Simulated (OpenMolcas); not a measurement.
**SiH2 (SMILES [H][Si][H]): levels of theory compared**

Aim: a comparison of 6 runs (B3LYP/6-31G*, M06-2X/6-31G*, UB3LYP/6-31G*, UPBE/6-31G*, r2SCAN/6-31G*, MP2/6-31G*) of SiH2. 

The calculation is run with OpenMolcas 26.06.

### Step 1. The structure to begin with

SiH2 has 3 atoms, charge 0, and is taken as a singlet. As SMILES, `[H][Si][H]`. The Si1–H3 distance was set to 1.856 Å, away from the relaxed value.

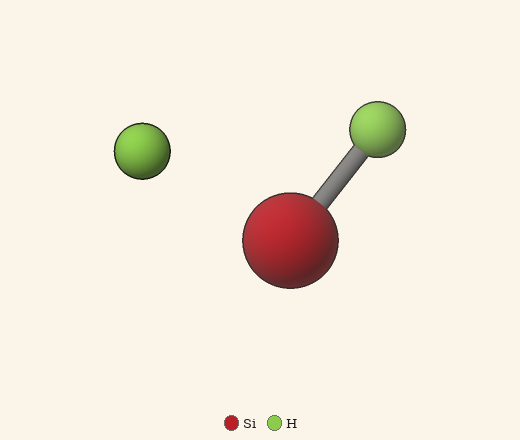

Viewed from a chosen angle; silicon red, hydrogen green.

### Step 2. The energy at B3LYP/6-31G(d) (spherical functions) (run 1)

coord.xyz reads:

```xyz
3

Si     0.285369    -0.017242    -0.899181
H      1.390379    -0.029092     0.093929
H     -1.115450     0.028170     0.318290
```

job.input reads:

```
&GATEWAY
 BASLIB
 $CurrDir
 COORD
 coord.xyz
 BASIS
 6-31Gs
 GROUP
 NoSym

&SEWARD
 GRIDINPUT
 Grid=UltraFine
 End of Grid

&SCF
 KSDFT
 B3LYP
 THRESHOLDS
 1e-10 1e-07 1e-07 1e-05
 PRORBITALS
 1 1
```

The basis set 6-31G* is read from a file made from the Basis Set Exchange's data (not shown).

The run is started by

```bash
$ export MOLCAS_MEM=1860
$ pymolcas job.input > job.log
```

Output:

```text
--- Start Module: gateway ---
[...]
--- Stop Module: gateway /rc=_RC_ALL_IS_WELL_ ---
--- Start Module: seward ---
[...]
      Basis functions           22
--- Stop Module: seward /rc=_RC_ALL_IS_WELL_ ---
--- Start Module: scf ---
[...]
       Convergence after  10 Iterations
[...]
::    Total KS-DFT energy                            -290.5910573156
[...]
      Total spin, S                                     0.0000000000
[...]
      Total electronic charge=   16.000000
      Total            charge=   -0.000000
[...]
      Dipole Moment (debye):
      Origin of the operator (angstrom)=    0.2754   -0.0161   -0.8249
                   X=  7.5294E-01               Y= -1.5648E-02               Z=  5.9542E-02           Total=  7.5546E-01
      Quadrupole Moment (debye*angstrom):
[...]
--- Stop Module: scf /rc=_RC_ALL_IS_WELL_ ---
[...]
```

It took 3.9 s on 1 thread of Arm Neoverse V1, shared host; peak memory 0.37 GiB.

### Step 3. A single-point energy at M06-2X/6-31G(d) (spherical functions) (run 2)

coord.xyz is that of step 2.

job.inp reads:

```
* H2Si Kohn-Sham DFT
>>> EXPORT MOLCAS_PRINT=2

&GATEWAY
 BasLib
 $CurrDir
 Coord
 coord.xyz
 Basis
 6-31Gs
 Group
 NoSym

&SEWARD
 GridInput
 Grid=UltraFine
 End of Grid

&SCF
 KSDFT
 M062X
 Thresholds
 1e-10 1e-07 1e-07 1e-05
 PrOrbitals
 1 1
```

The basis set 6-31G* is read from a file made from the Basis Set Exchange's data (not shown).

The run is started by

```bash
$ export MOLCAS_MEM=1860
$ pymolcas job.inp > job.log
```

Output:

```text
--- Start Module: gateway ---
[...]
--- Stop Module: gateway /rc=_RC_ALL_IS_WELL_ ---
--- Start Module: seward ---
[...]
      Basis functions           22
--- Stop Module: seward /rc=_RC_ALL_IS_WELL_ ---
--- Start Module: scf ---
[...]
       Convergence after  10 Iterations
[...]
::    Total KS-DFT energy                            -290.5355771219
[...]
      Total spin, S                                     0.0000000000
[...]
      Total electronic charge=   16.000000
      Total            charge=   -0.000000
[...]
      Dipole Moment (debye):
      Origin of the operator (angstrom)=    0.2754   -0.0161   -0.8249
                   X=  7.5235E-01               Y= -1.6065E-02               Z=  2.4510E-02           Total=  7.5292E-01
      Quadrupole Moment (debye*angstrom):
[...]
--- Stop Module: scf /rc=_RC_ALL_IS_WELL_ ---
[...]
```

Run time: 4.2 s. Hardware: 1 thread of Arm Neoverse V1, shared host; peak memory 0.37 GiB.

### Step 4. The energy at UB3LYP/6-31G(d) (spherical functions) (run 3)

coord.xyz is that of step 3.

job.inp reads:

```
>>> EXPORT MOLCAS_PRINT=2

&GATEWAY
  BASLIB = $CurrDir
  COORD = coord.xyz
  BASIS = 6-31Gs
  GROUP = NoSym

&SEWARD
  GRIDINPUT
  Grid=UltraFine
  End of Grid

&SCF
  UHF
  KSDFT = B3LYP
  THRESHOLDS = 1e-10 1e-07 1e-07 1e-05
  SCRAMBLE = 0.25
  PRORBITALS = 1 1
```

The basis set 6-31G* is read from a file made from the Basis Set Exchange's data (not shown).

The run is started by

```bash
$ export MOLCAS_MEM=1860
$ pymolcas job.inp > job.log
```

Output:

```text
--- Start Module: gateway ---
[...]
--- Stop Module: gateway /rc=_RC_ALL_IS_WELL_ ---
--- Start Module: seward ---
[...]
      Basis functions           22
--- Stop Module: seward /rc=_RC_ALL_IS_WELL_ ---
--- Start Module: scf ---
[...]
       Convergence after  17 Iterations
[...]
::    Total KS-DFT energy                            -290.5910573156
[...]
      Total spin, S                                    -0.0000000000
[...]
      Total electronic charge=   16.000000
      Total            charge=   -0.000000
[...]
      Dipole Moment (debye):
      Origin of the operator (angstrom)=    0.2754   -0.0161   -0.8249
                   X=  7.5294E-01               Y= -1.5648E-02               Z=  5.9542E-02           Total=  7.5546E-01
      Quadrupole Moment (debye*angstrom):
[...]
--- Stop Module: scf /rc=_RC_ALL_IS_WELL_ ---
[...]
```

Wall time 7.2 s (1 thread of Arm Neoverse V1, shared host); peak memory 0.37 GiB.

Runs 4 to 5 aren't shown in full; the table further down has their settings and results.

### Step 5. The energy at MP2/6-31G(d) (spherical functions) (run 6)

coord.xyz is that of step 4.

job.input reads:

```
&GATEWAY
BasLib=$CurrDir
Coord=coord.xyz
Basis=6-31Gs
Group=NoSym
&SEWARD
&SCF
Thresholds=1e-10 1e-07 1e-07 1e-05
PrOrbitals=1 1
&MBPT2
Frozen=5
```

The basis set 6-31G* is read from a file made from the Basis Set Exchange's data (not shown).

The run is started by

```bash
$ export MOLCAS_MEM=1860
$ pymolcas job.input > job.log
```

Output:

```text
--- Start Module: gateway ---
[...]
--- Stop Module: gateway /rc=_RC_ALL_IS_WELL_ ---
[...]
      Basis functions           22
[...]
--- Start Module: scf ---
[...]
       Convergence after  10 Iterations
[...]
::    Total SCF energy                               -289.9740110381
[...]
      Total spin, S                                     0.0000000000
[...]
      Total electronic charge=   16.000000
      Total            charge=   -0.000000
[...]
      Dipole Moment (debye):
      Origin of the operator (angstrom)=    0.2754   -0.0161   -0.8249
                   X=  8.8473E-01               Y= -1.9611E-02               Z= -2.9787E-02           Total=  8.8545E-01
      Quadrupole Moment (debye*angstrom):
[...]
--- Stop Module: scf /rc=_RC_ALL_IS_WELL_ ---
--- Start Module: mbpt2 ---
[...]
WARNING!
Default frozen orbitals as non valence orbitals is overwritten by user input.
Default values:   2
[...]
       Reference weight ( Cref**2 )         =        0.96113
::    Total MBPT2 energy                             -290.0430192273
[...]
      Total MBPT2 calculations                           0.04      0.04
--- Stop Module: mbpt2 /rc=_RC_ALL_IS_WELL_ ---
[...]
```

Run time: 1.6 s. Hardware: 1 thread of Arm Neoverse V1, shared host; peak memory 0.37 GiB.

### Step 6. All runs side by side

```
run                                level  scramble  integration grid  energy (Eh)  dipole moment (D) of the reference  HOMO energy (eV)  LUMO energy (eV)  wall time
  1   B3LYP/6-31G* (spherical functions)         –         UltraFine  -290.591057                                0.76             -6.57             -3.38      3.9 s
  2  M06-2X/6-31G* (spherical functions)         –         UltraFine  -290.535577                                0.75             -7.69             -2.26      4.2 s
  3  UB3LYP/6-31G* (spherical functions)      0.25         UltraFine  -290.591057                                0.76             -6.57             -3.38      7.2 s
  4    UPBE/6-31G* (spherical functions)      0.25         UltraFine  -290.409976                                0.74             -5.73             -4.10      6.6 s
  5  r2SCAN/6-31G* (spherical functions)         –         UltraFine  -290.529758                                0.77             -5.95             -3.93      4.5 s
  6     MP2/6-31G* (spherical functions)         –                 –  -290.043019                                0.89             -9.11              0.04      1.6 s
```

### Step 7. Summary of results

| quantity | value |
| --- | --- |
| run 6: total energy | -290.04302 Eh |
| run 6: dipole moment (mean-field density) | 0.89 D |
| run 6: HOMO energy (Hartree–Fock orbitals) | -9.11 eV |
| run 6: LUMO energy (Hartree–Fock orbitals) | 0.04 eV |
| run 6: HOMO–LUMO gap (Hartree–Fock orbitals) | 9.16 eV |
| run 6: correlation energy (5 core orbitals frozen) | -69.0 mEh |

Over runs 1, 2, 3, 4, 5 the dipole moment (its size) runs from 0.74 D (UPBE/6-31G*) to 0.77 D (r2SCAN/6-31G*). Over runs 1, 2, 3, 4, 5 the HOMO–LUMO gap runs from 1.63 eV (UPBE/6-31G*) to 5.43 eV (M06-2X/6-31G*). Totals of different functionals can't be ranked against each other. All runs together took 28 s, the longest 7.2 s.
